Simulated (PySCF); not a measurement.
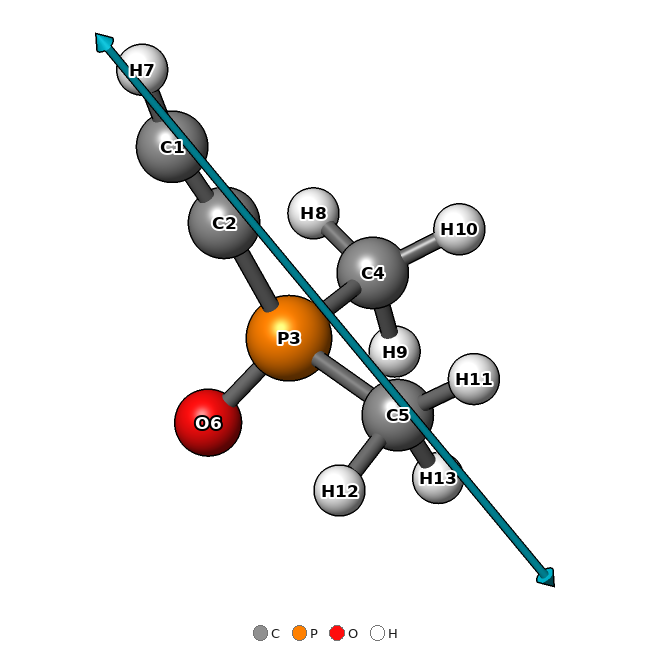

The double arrow shows the direction of the transition dipole to excited singlet state 3 (its length means nothing). Geometry: a distorted geometry made from a computed GFN2-xTB structure, not a minimum. Properties computed with TDDFT PBE0/def2-SVPD, vertical, gas phase, core orbitals frozen in the response (PySCF 2.14.0).

### How is the transition polarised?

Nearly parallel to the C1–C2 bond.

### Where does the transition lie, and how strong is it?

6.10 eV (203 nm), oscillator strength 0.017, of mixed character, with the largest part HOMO−1 → LUMO (weight 0.45); transition dipole 0.85 D.

Run time: the TDDFT PBE0/def2-SVPD run behind this (13 atoms in its input) took 20 s on one thread of Arm Neoverse V1, with a peak memory of 0.75 GiB. The host was shared with other jobs, which can slow a run.
